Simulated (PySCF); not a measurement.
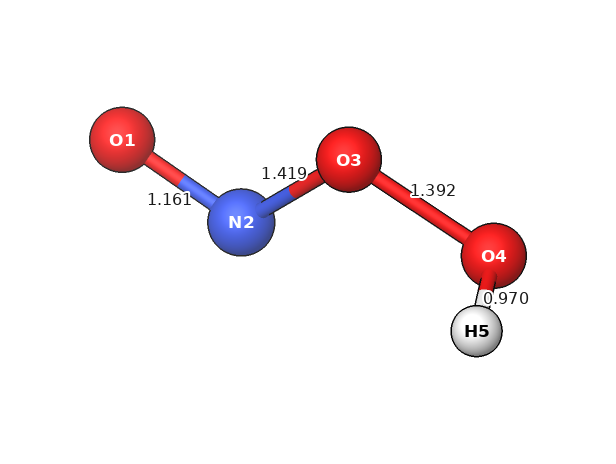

The numbers beside the sticks are distances in Å. Sticks don't show bond order. The geometry was computed by an optimisation with PBE0-D3(BJ)/def2-SVP. No frequency run is at hand to confirm it as a minimum.

Q: Which of the marked bonds are single, double, triple or aromatic?

A: O1–N2 double; N2–O3 single; O3–O4 single; O4–H5 single.

Q: Write the SMILES.

A: O=NOO

The PBE0-D3(BJ)/def2-SVP geometry optimisation behind this (5 atoms in its input) took 6.3 s of wall time on one thread (processor not recorded).
